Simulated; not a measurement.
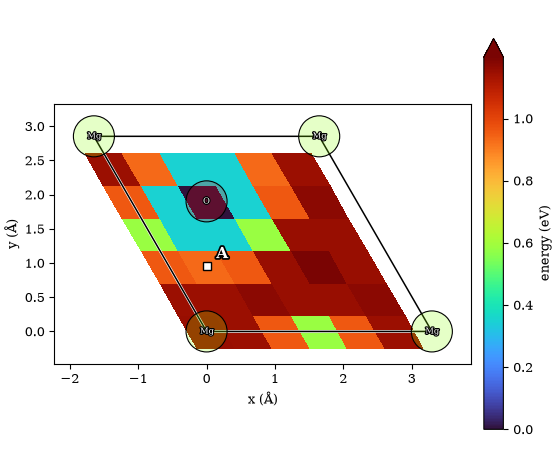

C on a two-dimensional sheet of MgO of the honeycomb type (2 atoms of substrate and one adsorbate in a 1 × 1 cell). C is moved over the surface cell; relaxed at each place: the height of the adsorbate's atoms; substrate rigid; the origin of the map has the adsorbate above Mg1. Places are given modulo a cell vector. The map is drawn in real space over the plane of the surface. The grid has 6 × 6 points; 10 points were computed and 26 follow by symmetry. All energies are given in eV relative to the lowest grid point. Energies and slopes of some neighbouring points disagree (a jump in structure or state, or too coarse a mesh). The magnetic moment jumps between some neighbouring points. With one adsorbate in each 1 × 1 cell, its nearest image is 3.3 Å away, so neighbouring adsorbates interact. Method: DFT PBE+D3(BJ), scalar-relativistic, plane waves, PAW. Settings: cutoff 420 eV, k-mesh 9×9×1, gaussian smearing 0.05 eV, spin-polarised.

Drawn: one coloured cell a grid point, labelled circles for the atoms of the top layer, the outline of one cell of the plane, one colour for all values above the top of the scale, the point A.

**Is A at rest? If not, where is it pushed?**

A, at (1/6, 2/6) of the cell vectors, is not a stationary point. The computed force is 1 eV/Å in the plane, pointing up in the picture (components 0.0 and 1.0 eV/Å).

PAW datasets: the set soft_1.

The run behind this (3 atoms in its input) took 11 min of wall time on one thread of Arm Neoverse V2. Launch command: `dft run input.yaml --threads 1 --pin off --max-ram 3072MiB --backend cpu --events-out ev --progress --plain --runs-dir out`. The host was shared with other jobs. The program was a development build.
